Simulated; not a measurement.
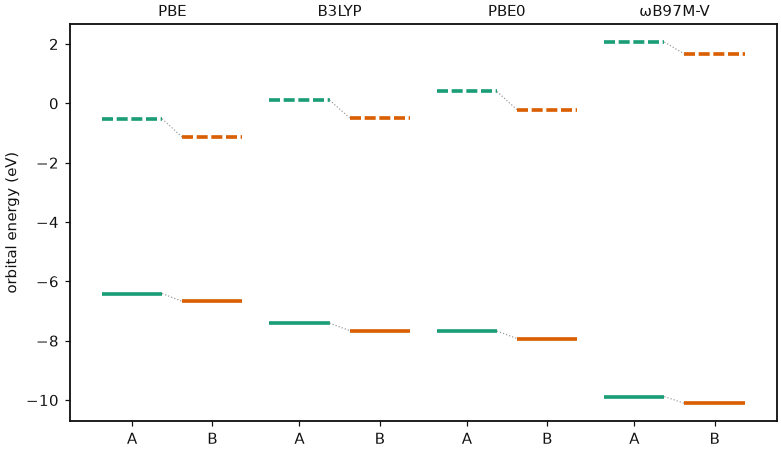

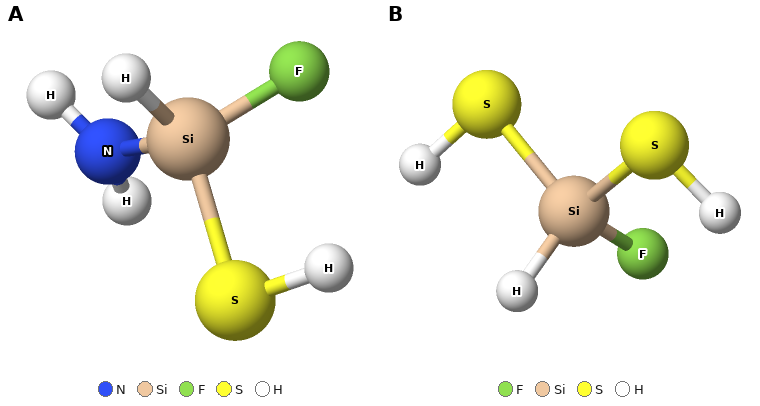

One change: A, SiNH₄SF (SMILES N[Si@H](F)S), becomes B, SiH₃S₂F (SMILES F[SiH](S)S). NH₂ on Si is replaced by SH. HOMO (solid) and LUMO (dashed) computed in def2-TZVPP at PBE0-D4/def2-TZVP geometries, both minima by their frequencies, gas phase. Empty levels above zero depend strongly on the basis.

**What does the change do to HOMO and LUMO?**

PBE: the HOMO falls by 0.26 eV, the LUMO falls by 0.62 eV, and the separation goes from 5.89 to 5.53 eV. B3LYP: the HOMO falls by 0.25 eV, the LUMO falls by 0.60 eV, and the separation goes from 7.52 to 7.17 eV. PBE0: the HOMO falls by 0.25 eV, the LUMO falls by 0.62 eV, and the separation goes from 8.07 to 7.71 eV. ωB97M-V: the HOMO falls by 0.23 eV, the LUMO falls by 0.41 eV, and the separation goes from 11.95 to 11.77 eV.

**Do the functionals agree on the effect?**

They agree on the direction for both levels; the HOMO shift lies between −0.26 and −0.23 eV and the LUMO shift between −0.62 and −0.41 eV, while the separations themselves differ by up to 6.2 eV between functionals.
